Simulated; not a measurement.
# How bonds meet in amorphous Ga₂O₃

Amorphous Ga₂O₃ at 4.61 g/cm³. 80 atoms were held at 2800 K for 0.7 ps with the machine-learned potential MACE-MP-0b2 and cooled to 300 K within 2.7 ps, which gives the atoms little time to settle. After that the atoms were relaxed with PBE in the fixed cell. At this density PBE finds a pressure of −2.1 GPa: the cell would rather shrink.

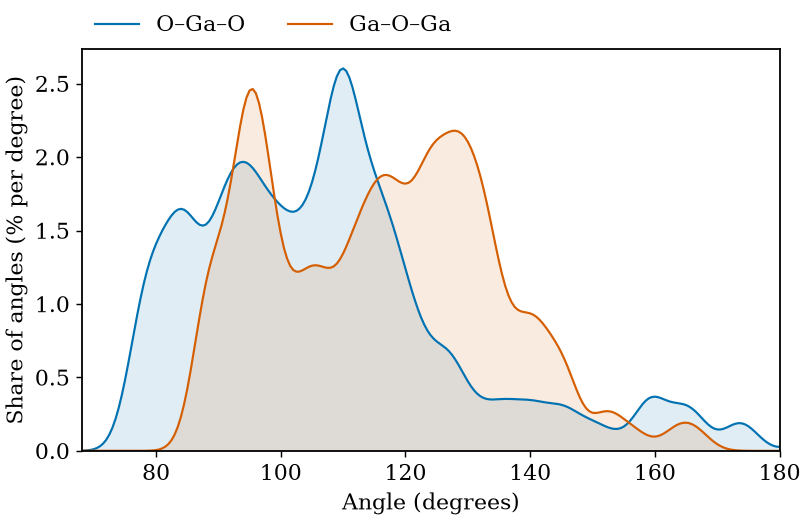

The O–Ga–O angles average 107.8° with a standard deviation of 21.5°; 20 of the 32 Ga atoms have four neighbours and 12 five, counted to 2.5 Å. The Ga–O–Ga angles average 116.3° with a standard deviation of 18.1°. The curves are smoothed by 2.5°.

Values given without a source come from calculations.

Run time: 1.8 min on 4 threads of Arm Neoverse V1, shared host (relaxation of atoms, PBE, Ga2O3, 80 atoms, k-mesh 1×1×1, cutoff 420 eV).
